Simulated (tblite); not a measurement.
## Geometry relaxation, with input and output: Si₂NH₆Br (part 1 of 4)

- system: Si₂NH₆Br
- method: GFN1-xTB, R-SCC (tblite 0.8.0)

The geometry comes from this level: GFN2-xTB.

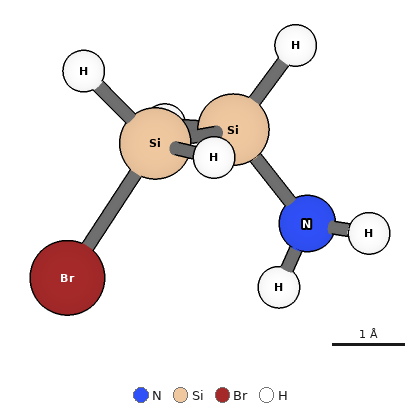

*The starting structure (ball-and-stick view, seen at a tilt).*

The input (job.py):
```python
import json
import numpy as np
from tblite.interface import Calculator
from scipy.optimize import minimize

symbols = ["N", "Si", "Si", "Br", "H", "H", "H", "H", "H", "H"]
numbers = np.array([7, 14, 14, 35, 1, 1, 1, 1, 1, 1])
positions = np.array([  # bohr
    [-3.384840, 0.350828, -1.055204],
    [-0.885979, -1.589638, -0.307288],
    [2.684715, 0.454857, 1.206344],
    [4.040461, 3.280565, -1.653699],
    [-4.365400, 1.222199, 0.324183],
    [-3.281169, 1.478465, -2.585429],
    [-0.324523, -2.944326, -2.652798],
    [-1.832694, -3.271003, 1.677642],
    [2.389918, 2.077433, 3.430514],
    [4.959511, -1.059380, 1.615716],
])

calc = Calculator("GFN1-xTB", numbers, positions, charge=0, uhf=0)
calc.set("verbosity", 0)
calc.set("accuracy", 0.01)
last, frames, energies, grads = [None], [], [], []

def fun(x):
    calc.update(x.reshape(-1, 3))
    last[0] = calc.singlepoint(last[0])
    return float(last[0].get('energy')), last[0].get('gradient').ravel()

def show(x):
    e, g = fun(x)
    frames.append(x.reshape(-1, 3).tolist())
    energies.append(e)
    grads.append(g.reshape(-1, 3).tolist())
    print(f"{len(energies) - 1:4d} {e:16.9f} {np.abs(g).max():12.3e} {np.linalg.norm(g):12.3e}")

print("step      energy/Eh       max grad     grad norm")
show(positions.ravel())
opt = minimize(fun, positions.ravel(), jac=True, method="BFGS", callback=show, options={"gtol": 3e-05, "maxiter": 500})
print("converged:", opt.success, "-", opt.message)
fun(opt.x)
res = last[0]
final = opt.x.reshape(-1, 3)
print("final geometry (angstrom)")
for s, p in zip(symbols, final * 0.529177210903):
    print(f"{s:<2} {p[0]:12.6f} {p[1]:12.6f} {p[2]:12.6f}")
print(f"Total energy: {res.get('energy') * 2625.4996:.8f} kJ/mol")
eps = np.atleast_2d(res.get("orbital-energies")) * 27.211386
occ = np.atleast_2d(res.get("orbital-occupations"))
filled = occ.sum(axis=0) if eps.shape[0] == 1 else occ[0]
homo = np.nonzero(filled > 0.5)[0].max()
print(f"HOMO {eps[0, homo]:.4f} eV")
if homo + 1 < eps.shape[1]:
    print(f"LUMO {eps[0, homo + 1]:.4f} eV, gap {eps[0, homo + 1] - eps[0, homo]:.4f} eV")
mu = res.get("dipole") * 2.541746
print(f"dipole: {np.linalg.norm(mu):.4f} D, components " + " ".join(f"{c:.4f}" for c in mu))
q = res.get("charges")
print("Charges:", " ".join(f"{s}{i + 1}={c:+.4f}" for i, (s, c) in enumerate(zip(symbols, q))))
out = {k: np.asarray(res.get(k)).tolist() for k in ("energy", "gradient", "charges", "dipole", "orbital-energies", "orbital-occupations")}
out.update(symbols=symbols, positions=(positions * 0.529177210903).tolist(), final=final.tolist(), frames=frames, step_energies=energies, grads=grads, success=bool(opt.success))
json.dump(out, open("results.json", "w"))
```

Command:
```bash
python job.py
```

What the program printed:
```
step      energy/Eh       max grad     grad norm
   0    -14.123266290    7.219e-03    2.112e-02
   1    -14.123683054    5.960e-03    1.867e-02
   2    -14.124432142    5.121e-03    1.560e-02
   3    -14.125581111    5.684e-03    1.460e-02
   4    -14.126291262    9.991e-03    1.741e-02
   5    -14.126562106    8.881e-03    1.444e-02
   6    -14.126910561    3.563e-03    7.812e-03
   7    -14.127012128    2.820e-03    6.946e-03
   8    -14.127098471    2.773e-03    7.164e-03
   9    -14.127199517    3.828e-03    6.885e-03
  10    -14.127281158    2.838e-03    4.987e-03
  11    -14.127315991    1.206e-03    3.274e-03
  12    -14.127331719    1.234e-03    2.985e-03
  13    -14.127350492    1.446e-03    3.250e-03
  14    -14.127375124    1.752e-03    3.454e-03
  15    -14.127397602    1.414e-03    2.917e-03
  16    -14.127410279    1.054e-03    2.071e-03
  17    -14.127416536    6.076e-04    1.677e-03
  18    -14.127421444    7.471e-04    1.546e-03
  19    -14.127426166    5.435e-04    1.408e-03
  20    -14.127429587    5.262e-04    1.218e-03
  21    -14.127431993    5.207e-04    1.089e-03
  22    -14.127434157    6.891e-04    1.032e-03
  23    -14.127436251    5.559e-04    9.856e-04
  24    -14.127437982    3.244e-04    8.954e-04
  25    -14.127439292    3.525e-04    7.810e-04
  26    -14.127440309    3.416e-04    6.558e-04
  27    -14.127441034    2.919e-04    4.999e-04
  28    -14.127441415    1.409e-04    3.640e-04
  29    -14.127441611    1.480e-04    3.189e-04
  30    -14.127441811    1.851e-04    3.497e-04
  31    -14.127442125    2.852e-04    4.392e-04
  32    -14.127442593    3.189e-04    5.215e-04
  33    -14.127443055    2.317e-04    4.692e-04
  34    -14.127443349    1.367e-04    3.197e-04
  35    -14.127443496    1.101e-04    2.563e-04
  36    -14.127443621    1.429e-04    2.915e-04
  37    -14.127443824    1.681e-04    3.880e-04
  38    -14.127444155    2.242e-04    4.982e-04
  39    -14.127444669    2.768e-04    5.653e-04
  40    -14.127445223    2.269e-04    4.799e-04
  41    -14.127445501    1.378e-04    3.056e-04
  42    -14.127445645    1.345e-04    2.335e-04
  43    -14.127445740    1.263e-04    2.633e-04
  44    -14.127445897    1.230e-04    3.286e-04
  45    -14.127446163    1.680e-04    4.051e-04
  46    -14.127446584    2.190e-04    4.579e-04
  47    -14.127447056    2.061e-04    3.929e-04
  48    -14.127447249    1.218e-04    2.286e-04
  49    -14.127447326    4.321e-05    1.012e-04
  50    -14.127447341    3.890e-05    9.136e-05
  51    -14.127447359    3.426e-05    9.871e-05
  52    -14.127447389    4.023e-05    1.202e-04
  53    -14.127447437    5.798e-05    1.480e-04
  54    -14.127447504    6.381e-05    1.625e-04
  55    -14.127447546    4.787e-05    1.264e-04
  56    -14.127447568    3.067e-05    7.867e-05
  57    -14.127447578    3.161e-05    7.020e-05
  58    -14.127447589    3.198e-05    8.705e-05
  59    -14.127447608    5.441e-05    1.191e-04
  60    -14.127447641    7.642e-05    1.575e-04
  61    -14.127447697    9.590e-05    1.968e-04
  62    -14.127447784    1.039e-04    2.227e-04
  63    -14.127447872    9.016e-05    1.927e-04
  64    -14.127447915    5.242e-05    1.283e-04
  65    -14.127447944    3.880e-05    9.428e-05
  66    -14.127447959    4.649e-05    1.063e-04
  67    -14.127447984    6.746e-05    1.305e-04
  68    -14.127448028    8.506e-05    1.590e-04
  69    -14.127448099    9.485e-05    1.824e-04
  70    -14.127448199    9.427e-05    1.757e-04
  71    -14.127448252    6.632e-05    1.212e-04
  72    -14.127448278    3.471e-05    7.329e-05
  73    -14.127448287    3.130e-05    6.846e-05
  74    -14.127448297    3.226e-05    7.571e-05
  75    -14.127448313    3.685e-05    8.899e-05
  76    -14.127448342    4.667e-05    1.052e-04
  77    -14.127448386    5.984e-05    1.186e-04
  78    -14.127448430    5.444e-05    1.118e-04
  79    -14.127448450    3.453e-05    8.788e-05
  80    -14.127448465    3.115e-05    7.341e-05
  81    -14.127448475    2.919e-05    7.845e-05
converged: True - Optimization terminated successfully.
final geometry (angstrom)
N     -1.721809     0.256911    -0.525208
Si    -0.437000    -0.826158    -0.129265
Si     1.492177     0.269795     0.624368
Br     2.154102     1.766217    -0.920622
H     -2.405548     0.616963     0.123407
H     -1.820029     0.757531    -1.395703
H     -0.211421    -1.581888    -1.358884
H     -1.035266    -1.760047     0.819575
H      1.311552     1.040042     1.853407
H      2.673243    -0.539366     0.908915
Total energy: -37091.61031999 kJ/mol
HOMO -10.7601 eV
LUMO -6.5371 eV, gap 4.2230 eV
dipole: 2.1352 D, components -2.0446 0.3580 0.5007
Charges: N1=-0.4916 Si2=+0.2387 Si3=+0.1948 Br4=-0.0751 H5=+0.2177 H6=+0.2181 H7=-0.0742 H8=-0.0749 H9=-0.0769 H10=-0.0765
```

Trajectory as extended XYZ (Å, eV, eV/Å), 78 of the 82 frames kept, from step=0 to step=81:
```
10
Properties=species:S:1:pos:R:3:forces:R:3 step=0 energy=-384.31365
N    -1.7912    0.1857   -0.5584    0.3542   0.0505   0.1372
Si   -0.4688   -0.8412   -0.1626    0.1930  -0.3104   0.2178
Si    1.4207    0.2407    0.6384    0.3712   0.2805   0.0081
Br    2.1381    1.7360   -0.8751    0.0648   0.2160  -0.3071
H    -2.3101    0.6468    0.1716   -0.2844   0.1065  -0.0954
H    -1.7363    0.7824   -1.3681   -0.2881   0.1077  -0.1032
H    -0.1717   -1.5581   -1.4038   -0.1461  -0.0674   0.1363
H    -0.9698   -1.7309    0.8878   -0.1637  -0.1175  -0.2710
H     1.2647    1.0993    1.8154    0.0008  -0.2607   0.0759
H     2.6245   -0.5606    0.8550   -0.1017  -0.0051   0.2014
10
Properties=species:S:1:pos:R:3:forces:R:3 step=1 energy=-384.32500
N    -1.7875    0.1862   -0.5570    0.3065   0.1341   0.1282
Si   -0.4668   -0.8444   -0.1604    0.2036  -0.2097   0.1862
Si    1.4245    0.2436    0.6384    0.3034   0.2459  -0.0452
Br    2.1388    1.7382   -0.8783    0.0575   0.1944  -0.2786
H    -2.3130    0.6479    0.1706   -0.2305   0.0561  -0.1385
H    -1.7393    0.7835   -1.3692   -0.2703   0.0444  -0.0408
H    -0.1732   -1.5588   -1.4024   -0.1366  -0.0784   0.1212
H    -0.9715   -1.7322    0.8850   -0.1731  -0.1458  -0.2280
H     1.2647    1.0966    1.8161    0.0034  -0.2284   0.0960
H     2.6234   -0.5606    0.8571   -0.0640  -0.0126   0.1996
10
Properties=species:S:1:pos:R:3:forces:R:3 step=2 energy=-384.34538
N    -1.7799    0.1891   -0.5538    0.2633   0.1968   0.1210
Si   -0.4619   -0.8499   -0.1557    0.1835  -0.0211   0.1198
Si    1.4322    0.2497    0.6376    0.1900   0.1820  -0.1239
Br    2.1402    1.7430   -0.8852    0.0444   0.1529  -0.2228
H    -2.3188    0.6494    0.1674   -0.1617  -0.0060  -0.1659
H    -1.7459    0.7848   -1.3705   -0.2287  -0.0316   0.0199
H    -0.1766   -1.5606   -1.3994   -0.1180  -0.0954   0.0944
H    -0.9757   -1.7356    0.8792   -0.1824  -0.1858  -0.1557
H     1.2648    1.0909    1.8184    0.0089  -0.1710   0.1221
H     2.6217   -0.5609    0.8619    0.0005  -0.0207   0.1909
10
Properties=species:S:1:pos:R:3:forces:R:3 step=3 energy=-384.37664
N    -1.7622    0.1973   -0.5463    0.1585   0.2869   0.0970
Si   -0.4506   -0.8590   -0.1459    0.1172   0.2923  -0.0021
Si    1.4482    0.2631    0.6337   -0.0015   0.0595  -0.2290
Br    2.1434    1.7538   -0.9006    0.0208   0.0722  -0.1114
H    -2.3315    0.6519    0.1592   -0.0359  -0.1124  -0.1783
H    -1.7611    0.7865   -1.3723   -0.1286  -0.1571   0.1040
H    -0.1843   -1.5655   -1.3927   -0.0802  -0.1181   0.0498
H    -0.9860   -1.7448    0.8670   -0.1801  -0.2308  -0.0401
H     1.2651    1.0784    1.8244    0.0204  -0.0690   0.1465
H     2.6190   -0.5618    0.8735    0.1095  -0.0235   0.1635
10
Properties=species:S:1:pos:R:3:forces:R:3 step=4 energy=-384.39597
N    -1.7395    0.2103   -0.5363    0.0100   0.3476   0.0539
Si   -0.4363   -0.8653   -0.1348    0.0036   0.5138  -0.1064
Si    1.4667    0.2793    0.6263   -0.1557  -0.0666  -0.2560
Br    2.1473    1.7671   -0.9198   -0.0004  -0.0114   0.0079
H    -2.3467    0.6533    0.1477    0.0885  -0.2048  -0.1383
H    -1.7801    0.7863   -1.3733    0.0033  -0.2593   0.1507
H    -0.1943   -1.5728   -1.3843   -0.0386  -0.1225   0.0183
H    -1.0003   -1.7584    0.8522   -0.1371  -0.2137   0.0299
H     1.2657    1.0631    1.8333    0.0356   0.0191   0.1240
H     2.6174   -0.5630    0.8891    0.1907  -0.0021   0.1159
10
Properties=species:S:1:pos:R:3:forces:R:3 step=5 energy=-384.40334
N    -1.7316    0.2177   -0.5323    0.0115   0.2660   0.0467
Si   -0.4317   -0.8628   -0.1320   -0.0633   0.4567  -0.1072
Si    1.4718    0.2842    0.6216   -0.1489  -0.0935  -0.1887
Br    2.1487    1.7716   -0.9264   -0.0028  -0.0291   0.0357
H    -2.3512    0.6520    0.1428    0.0634  -0.1788  -0.0579
H    -1.7865    0.7840   -1.3726    0.0350  -0.2203   0.0801
H    -0.1981   -1.5764   -1.3811   -0.0287  -0.1027   0.0265
H    -1.0063   -1.7649    0.8472   -0.0875  -0.1484   0.0004
H     1.2663    1.0579    1.8373    0.0429   0.0250   0.0777
H     2.6186   -0.5633    0.8955    0.1783   0.0251   0.0867
10
Properties=species:S:1:pos:R:3:forces:R:3 step=6 energy=-384.41282
N    -1.7215    0.2301   -0.5268    0.0442   0.0979   0.0416
Si   -0.4280   -0.8528   -0.1303   -0.1329   0.1832  -0.0624
Si    1.4759    0.2885    0.6136   -0.0604  -0.0997  -0.0151
Br    2.1503    1.7764   -0.9335   -0.0004  -0.0368   0.0518
H    -2.3561    0.6478    0.1370   -0.0444  -0.0864   0.0936
H    -1.7933    0.7781   -1.3714    0.0435  -0.0941  -0.0924
H    -0.2032   -1.5824   -1.3766   -0.0232  -0.0477   0.0608
H    -1.0148   -1.7747    0.8405    0.0100  -0.0001  -0.0898
H     1.2679    1.0519    1.8430    0.0527   0.0041  -0.0221
H     2.6229   -0.5629    0.9045    0.1108   0.0795   0.0340
10
Properties=species:S:1:pos:R:3:forces:R:3 step=7 energy=-384.41558
N    -1.7187    0.2350   -0.5248    0.0310   0.0610   0.0315
Si   -0.4294   -0.8463   -0.1313   -0.1045   0.0073  -0.0239
Si    1.4753    0.2877    0.6110    0.0008  -0.0803   0.0584
Br    2.1507    1.7769   -0.9342    0.0013  -0.0336   0.0474
H    -2.3575    0.6450    0.1369   -0.0908  -0.0405   0.1268
H    -1.7940    0.7747   -1.3721    0.0244  -0.0357  -0.1450
H    -0.2047   -1.5847   -1.3747   -0.0258  -0.0199   0.0746
H    -1.0167   -1.7773    0.8379    0.0408   0.0580  -0.1254
H     1.2691    1.0508    1.8441    0.0529  -0.0128  -0.0589
H     2.6260   -0.5616    0.9073    0.0701   0.0965   0.0147
10
Properties=species:S:1:pos:R:3:forces:R:3 step=8 energy=-384.41793
N    -1.7168    0.2398   -0.5231   -0.0073   0.0614   0.0142
Si   -0.4320   -0.8409   -0.1326   -0.0417  -0.1251   0.0105
Si    1.4744    0.2855    0.6098    0.0470  -0.0541   0.0958
Br    2.1508    1.7764   -0.9336    0.0007  -0.0327   0.0431
H    -2.3595    0.6421    0.1387   -0.1056  -0.0090   0.1111
H    -1.7938    0.7714   -1.3746   -0.0019  -0.0004  -0.1426
H    -0.2061   -1.5867   -1.3724   -0.0283  -0.0010   0.0725
H    -1.0175   -1.7784    0.8344    0.0480   0.0847  -0.1326
H     1.2708    1.0501    1.8441    0.0483  -0.0231  -0.0744
H     2.6296   -0.5592    0.9093    0.0407   0.0993   0.0025
10
Properties=species:S:1:pos:R:3:forces:R:3 step=9 energy=-384.42068
N    -1.7145    0.2471   -0.5207   -0.0484   0.0630  -0.0059
Si   -0.4355   -0.8362   -0.1340    0.0365  -0.1968   0.0349
Si    1.4742    0.2822    0.6096    0.0753  -0.0244   0.1009
Br    2.1511    1.7754   -0.9324   -0.0026  -0.0362   0.0419
H    -2.3635    0.6383    0.1421   -0.0922   0.0167   0.0518
H    -1.7939    0.7672   -1.3795   -0.0353   0.0218  -0.0900
H    -0.2083   -1.5892   -1.3684   -0.0279   0.0099   0.0478
H    -1.0179   -1.7787    0.8281    0.0332   0.0817  -0.1043
H     1.2736    1.0488    1.8431    0.0382  -0.0228  -0.0701
H     2.6346   -0.5548    0.9120    0.0231   0.0872  -0.0070
10
Properties=species:S:1:pos:R:3:forces:R:3 step=11 energy=-384.42385
N    -1.7111    0.2595   -0.5171   -0.0242  -0.0017  -0.0087
Si   -0.4372   -0.8359   -0.1340    0.0592  -0.0396   0.0069
Si    1.4776    0.2784    0.6115    0.0331  -0.0135   0.0313
Br    2.1516    1.7738   -0.9308   -0.0072  -0.0420   0.0426
H    -2.3726    0.6341    0.1463   -0.0248   0.0243  -0.0612
H    -1.7971    0.7622   -1.3878   -0.0620   0.0165   0.0351
H    -0.2128   -1.5930   -1.3615   -0.0152  -0.0032  -0.0262
H    -1.0190   -1.7780    0.8161   -0.0246   0.0077   0.0047
H     1.2785    1.0453    1.8406    0.0170   0.0105  -0.0163
H     2.6422   -0.5465    0.9166    0.0486   0.0409  -0.0081
10
Properties=species:S:1:pos:R:3:forces:R:3 step=12 energy=-384.42428
N    -1.7108    0.2607   -0.5167    0.0008  -0.0262  -0.0018
Si   -0.4360   -0.8373   -0.1335    0.0278   0.0260  -0.0095
Si    1.4790    0.2782    0.6123    0.0096  -0.0232   0.0130
Br    2.1516    1.7732   -0.9303   -0.0047  -0.0360   0.0363
H    -2.3744    0.6343    0.1456   -0.0122   0.0171  -0.0635
H    -1.7989    0.7622   -1.3882   -0.0538   0.0093   0.0432
H    -0.2137   -1.5934   -1.3611   -0.0109  -0.0082  -0.0365
H    -1.0197   -1.7778    0.8146   -0.0326  -0.0083   0.0233
H     1.2793    1.0448    1.8401    0.0135   0.0204   0.0000
H     2.6436   -0.5450    0.9171    0.0626   0.0291  -0.0045
10
Properties=species:S:1:pos:R:3:forces:R:3 step=13 energy=-384.42479
N    -1.7105    0.2615   -0.5164    0.0223  -0.0445   0.0036
Si   -0.4344   -0.8385   -0.1331   -0.0129   0.0743  -0.0227
Si    1.4807    0.2776    0.6135   -0.0115  -0.0337   0.0005
Br    2.1515    1.7719   -0.9292    0.0005  -0.0223   0.0214
H    -2.3764    0.6349    0.1439   -0.0021   0.0067  -0.0526
H    -1.8015    0.7625   -1.3880   -0.0392   0.0015   0.0391
H    -0.2148   -1.5940   -1.3612   -0.0066  -0.0090  -0.0396
H    -1.0209   -1.7777    0.8134   -0.0340  -0.0165   0.0328
H     1.2803    1.0446    1.8395    0.0093   0.0279   0.0169
H     2.6460   -0.5429    0.9175    0.0744   0.0158   0.0006
10
Properties=species:S:1:pos:R:3:forces:R:3 step=14 energy=-384.42546
N    -1.7103    0.2621   -0.5160    0.0331  -0.0512   0.0045
Si   -0.4328   -0.8389   -0.1332   -0.0554   0.0901  -0.0285
Si    1.4825    0.2757    0.6154   -0.0241  -0.0393  -0.0053
Br    2.1513    1.7695   -0.9267    0.0085   0.0002  -0.0046
H    -2.3792    0.6355    0.1412    0.0061  -0.0063  -0.0297
H    -1.8055    0.7627   -1.3874   -0.0189  -0.0054   0.0232
H    -0.2163   -1.5948   -1.3620   -0.0026  -0.0028  -0.0341
H    -1.0227   -1.7774    0.8122   -0.0288  -0.0152   0.0325
H     1.2820    1.0451    1.8387    0.0033   0.0302   0.0347
H     2.6508   -0.5394    0.9179    0.0787  -0.0004   0.0072
```

Time and hardware: the tblite run behind this (10 atoms in its input) took 2.6 s of wall time on one thread of Intel Xeon at 2.7 GHz. The host was shared with other jobs.
